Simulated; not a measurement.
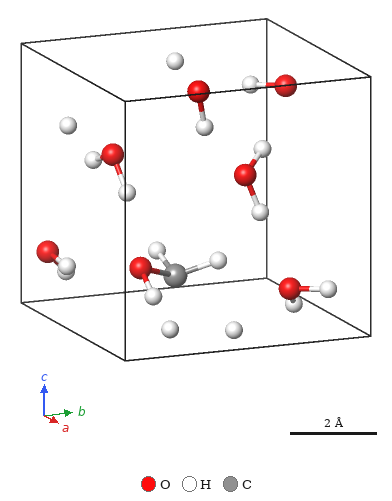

Starting frame of a dynamics run of a periodic cell with 6 H2O + 1 CH3OH at 0.942 g/cm³. The picture is a ball-and-stick view of the simulation cell, seen slightly off an axis.

Computed with DFT r2SCAN-D3(BJ), scalar-relativistic, plane waves, PAW.

Input file:
```yaml
accuracy: low
crystal:
  lattice:
    - [6.274305, 0.0, 0.0]
    - [0.0, 6.274305, 0.0]
    - [0.0, 0.0, 6.274305]
  atoms:
    - { symbol: O, position: [0.32836808, 0.23425179, 0.62249425] }
    - { symbol: H, position: [0.41074369, 0.25756426, 0.49158812] }
    - { symbol: H, position: [0.18362489, 0.21641907, 0.57112812] }
    - { symbol: O, position: [0.06583749, 0.08071902, 0.20358123] }
    - { symbol: H, position: [0.00156265, 0.18230555, 0.10420708] }
    - { symbol: H, position: [0.21943681, 0.09386105, 0.18078592] }
    - { symbol: O, position: [0.44805213, 0.88708832, 0.85275512] }
    - { symbol: H, position: [0.40991033, 1.01811046, 0.77318836] }
    - { symbol: H, position: [0.32241877, 0.79760016, 0.8377965] }
    - { symbol: O, position: [0.82547421, 0.37248378, 0.96397914] }
    - { symbol: H, position: [0.83441625, 0.51299455, 1.03272089] }
    - { symbol: H, position: [0.79404304, 0.41048264, 0.81612989] }
    - { symbol: O, position: [0.78383548, 0.76224591, 0.15766238] }
    - { symbol: H, position: [0.67342711, 0.82466702, 0.06843024] }
    - { symbol: H, position: [0.89654807, 0.87032257, 0.17051194] }
    - { symbol: O, position: [0.71526737, 0.60927099, 0.59498738] }
    - { symbol: H, position: [0.62856844, 0.71614766, 0.66599101] }
    - { symbol: H, position: [0.73514194, 0.66204007, 0.45075734] }
    - { symbol: C, position: [0.35258315, 0.47834307, 0.13837079] }
    - { symbol: O, position: [0.45907945, 0.29190729, 0.20910217] }
    - { symbol: H, position: [0.19077805, 0.47211732, 0.19939089] }
    - { symbol: H, position: [0.59340198, 0.28704424, 0.12995651] }
    - { symbol: H, position: [0.43080313, 0.62005117, 0.20066767] }
    - { symbol: H, position: [0.34916926, 0.47903453, -0.03581454] }
basis:
  ecutwfc: 500.0
kpoints:
  mp_grid: { grid: [1, 1, 1] }
hamiltonian:
  xc: r2scan
  dispersion: d3bj
scf:
  occupations: { method: fermi_dirac, width: 0.02 }
  lower_state_search: "off"
md:
  timestep: 0.5
  n_steps: 90
  ensemble: nvt_langevin
  temperature: 400.0
  initial_velocities: maxwell_boltzmann
  seed: 41492
  friction: 0.02
```

Command:
```bash
dft run input.yaml --threads 1 --pin off --max-ram 3072MiB --backend cpu --events-out ev --progress --plain --runs-dir out
```

Q: Predict how the run goes.

A: Over the second half the temperature averages 390 K (spread ±32 K). The potential energy in the second half lies on average 36.9 meV per atom above the first frame. In the second half of the run the atoms are, in the root-mean-square, this far from where they began (common drift taken out): H 0.25 Å, O 0.13 Å, C 0.09 Å. The heavy atoms stay within a fraction of a molecule's size of their starting places; so short a run doesn't tell a liquid from a solid.

Along the run (each row but the first and the last is the mean over the interval that it begins):

| time (fs) | potential energy (meV/atom) | T (K) |
| --- | --- | --- |
| 0.0 | 0.0 | 383 |
| 7.5 | 28.4 | 253 |
| 15.0 | 38.0 | 290 |
| 22.5 | 34.3 | 386 |
| 30.0 | 39.0 | 390 |
| 37.5 | 37.2 | 394 |
| 45.0 | 39.8 | 390 |

The paths of the atoms:

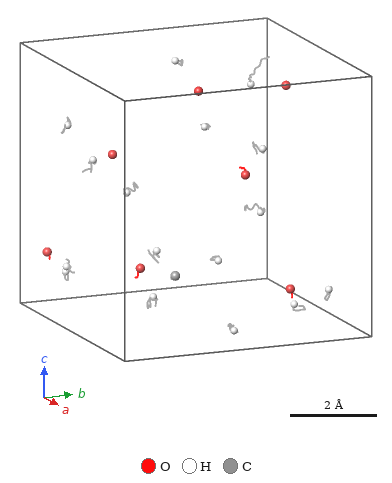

Limits of the set-up: the program's low-accuracy preset was used; the periodic images lie only 6.3 Å apart, so the values are limited by the cell's size.

The run took 16 min on 1 thread of Arm Neoverse V1 (shared host), peak memory 0.55 GiB.
